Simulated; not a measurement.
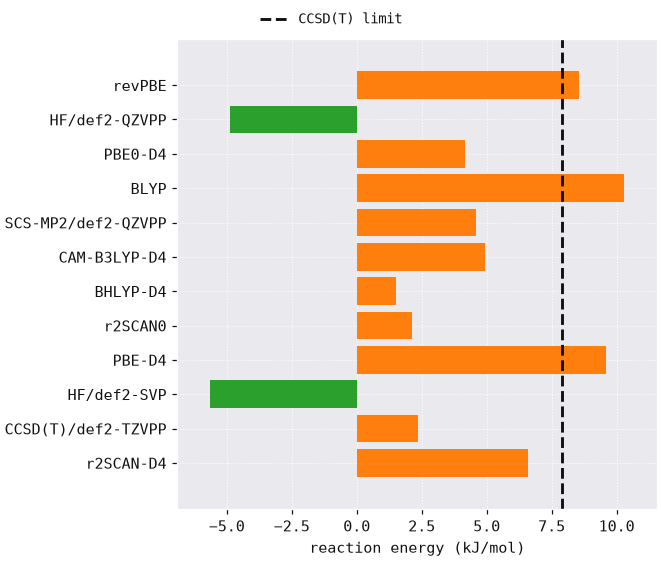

Electronic reaction energy of CH₃ClOSn (C[O][Sn][Cl]) [singlet] + C₂H₇GeN (C[CH2][Ge][NH2]) [singlet] → C₂H₅ClSn (C[CH2][Sn][Cl]) [singlet] + CH₅GeNO (C[O][Ge][NH2]) [singlet] (SMILES in brackets) at several levels (functionals in def2-TZVPP unless a basis is named), isolated molecules at PBE0-D4 triple-zeta geometries, minima by their frequencies, no zero-point or thermal terms. The line is frozen-core CCSD(T) at the basis limit (MP2 extrapolated from triple and quadruple zeta, plus CCSD(T) less MP2 in a smaller set). No dispersion term is added to revPBE, BLYP and r2SCAN0. The distance of SCS-MP2/def2-QZVPP, HF/def2-SVP and CCSD(T)/def2-TZVPP to the limit includes basis error. Core potentials past Kr. The limit lies 5.5 kJ/mol from CCSD(T)/def2-TZVPP, so the line itself is uncertain by a part of that.

### Which level comes closest to the line (CCSD(T) limit), and which misses most?

Closest revPBE (8.6 kJ/mol), against 7.9 kJ/mol; farthest HF/def2-SVP (−5.6 kJ/mol).

### What do zero-point energy and temperature add?

Zero-point change −1.7 kJ/mol; at 298.15 K and 1 bar the CCSD(T) limit plus thermal terms gives an enthalpy of reaction of 6.7 and a free energy of 6.1 kJ/mol (harmonic PBE0-D4 modes, ideal gas).

Note: no scalar relativity up to krypton; outer-core shells are correlated without core-valence functions, which makes the correlated values less sure; spin-orbit coupling is left out, and with Sn it can shift these values; one conformer of each flexible molecule.
